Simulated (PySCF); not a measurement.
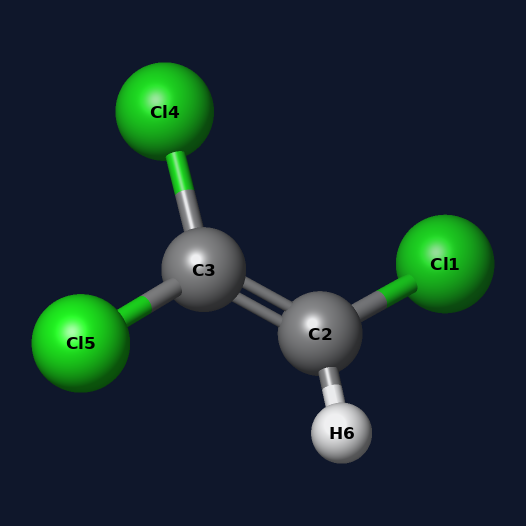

The geometry was computed by an optimisation with GFN2-xTB. No frequency run is at hand to confirm it as a minimum. Method: B3LYP/pcJ-1 indirect spin-spin coupling, non-relativistic, gas phase (PySCF 2.14.0). Isotopes: 13C, 1H.

Give the spin–spin coupling constants of these pairs, with the number of bonds between them: C2/H6, C2/C3, C3/H6.

```json
{"pair": "C2, H6", "bonds apart": "1", "J (Hz)": "212.9"}
{"pair": "C2, C3", "bonds apart": "1", "J (Hz)": "118.4"}
{"pair": "C3, H6", "bonds apart": "2", "J (Hz)": "10.4"}
```

Cost: the B3LYP/pcJ-1 indirect spin-spin coupling run behind this (6 atoms in its input) took 20 s of wall time on one thread (processor not recorded).
